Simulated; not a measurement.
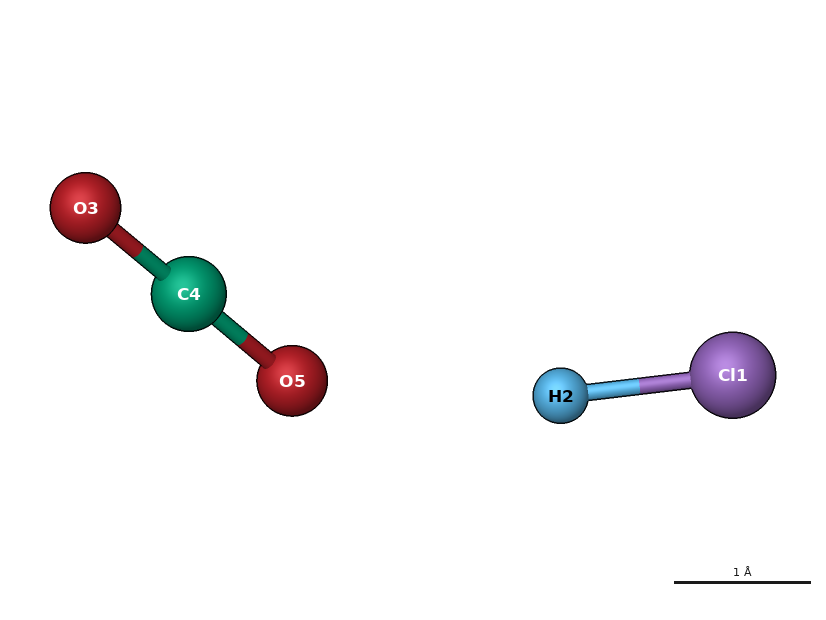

(Drawn from a calculation with the program.)

Geometry: a pair of rigid molecules at a changed separation.

Find the hydrogen bonds (donors O, N, F, S or Cl) and give their geometry.

| D–H···A | D–H (Å) | H···A (Å) | angle (°) | kind |
| --- | --- | --- | --- | --- |
| Cl1–H2···O5 | 1.28 | 2.02 | 168 | intermolecular |

Cost: the PBE-D4/def2-TZVPPD run behind this (5 atoms in its input) took 1.7 s of wall time on 2 threads of Arm Neoverse V1. The host was shared, so the time is rough. The program was a development build.
